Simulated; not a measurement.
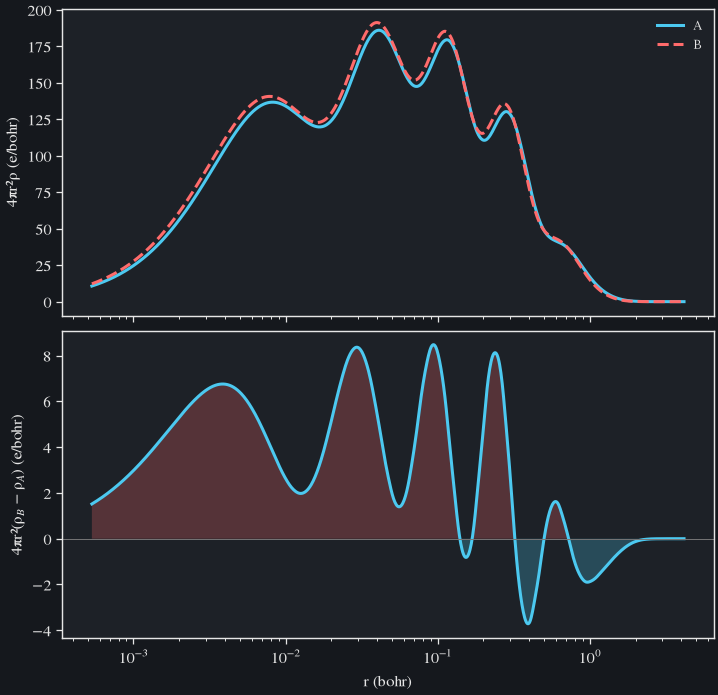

Two nuclei with the same 80 electrons, [Xe] 4f14 5d10 6s2, were computed: Cm¹⁶⁺; Pu¹⁴⁺. Method: scalar-relativistic Kohn-Sham, LDA (Slater exchange, Perdew-Wang correlation), spin-unpolarised, spherical densities, finite nucleus; computed with the in-house radial solver.

The plot shows both radial densities and the radial density of run B less that of run A; on the logarithmic r axis, areas aren't charges.

Which run is A and which is B? Where does the charge move?

A is Pu¹⁴⁺; B is Cm¹⁶⁺. B holds 1.7 electrons more than A where the difference is positive (most at r = 0.094 bohr) and 1.7 electrons fewer where it is negative (most at r = 0.39 bohr), with no net change. The larger nuclear charge draws every shell in.

Of two timed runs behind this, the shorter took 6.1 s of wall time and the longer 8.8 s, on one thread (processor not recorded).
